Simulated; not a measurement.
Input of the run:

```
crystal:
  lattice:
    - [0.0, 2.3267738, 11.4202129]
    - [1.6248488, 0.0, 11.4202129]
    - [1.6248488, 2.3267738, 0.0]
  atoms:
    - { symbol: Ta, position: [0.0, 0.0, 0.0] }
    - { symbol: Ta, position: [0.197637, 0.197637, 0.802363] }
    - { symbol: Ta, position: [0.802363, 0.802363, 0.197637] }
    - { symbol: W, position: [0.599014, 0.599014, 0.400986] }
    - { symbol: W, position: [0.400986, 0.400986, 0.599014] }
basis:
  ecutwfc: 420
kpoints:
  mp_grid: { grid: [14, 14, 14] }
  band_path:
    path:
      - [[0.0, 0.0, 0.0], [0.5, 0.0, 0.5], [1.0, 0.5, 0.5], [0.5, 0.5, 0.0], [0.0, 0.0, 0.0], [0.0, 0.37697591, 0.37697591]]
      - [[1.0, 0.62302409, 0.62302409], [1.0, 0.5, 0.5]]
      - [[0.5, 0.0, 0.5], [0.5, 0.13314566, 0.63314566]]
      - [[0.5, 0.86685434, 0.36685434], [0.5, 0.5, 0.0]]
    npoints: 14
hamiltonian:
  xc: pbe
scf:
  occupations: { method: gaussian, width: 0.1 }
  n_extra_bands: 12
output:
  forces: true
  stress: true
  eigenvalues: true
  populations: true
  dos: { projected: true, de: 0.02, nscf_kmesh: { grid: [17, 17, 17] } }
  bader: true
  write_density: true
  write_potential: true
  elf: true
  volumetric_format: npy
```

Run as:
```bash
dft run input.yaml --threads 1 --pin off --max-ram 3072MiB --backend cpu --events-out ev --progress --plain --runs-dir out
```

What Bader charges does it give?

The Bader charges are Ta from +0.21 to +0.42 e and W −0.42 e. Electrons move from Ta to W, 0.8 e a cell. The charges of the Ta atoms differ by up to 0.21 e, so they sit on unlike sites. W has the largest basins, 18.4 Å³ on average, and Ta the smallest, 16.5 Å³.

The structure is an invented one, so it need not be a known or stable phase. Spin-orbit coupling is left out, which matters for W and Ta.

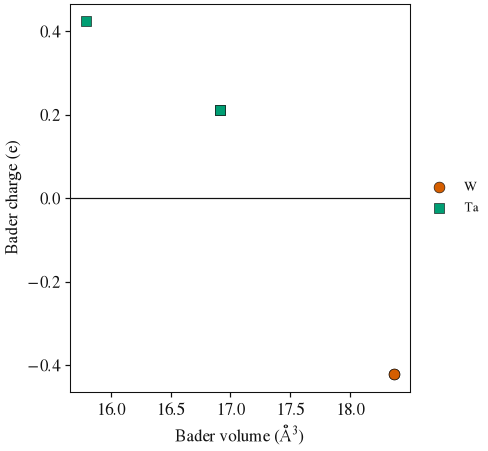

Bader charges of the atoms (positive: electrons lost), against the volumes of their basins.

Timing: the PBE single point behind this (5 atoms in its input) took 2.4 min (wall time) on one thread of Intel Xeon 6975P-C (Granite Rapids), with a peak memory of 1.9 GiB. The host was shared, so the time is rough. The program was a development build.
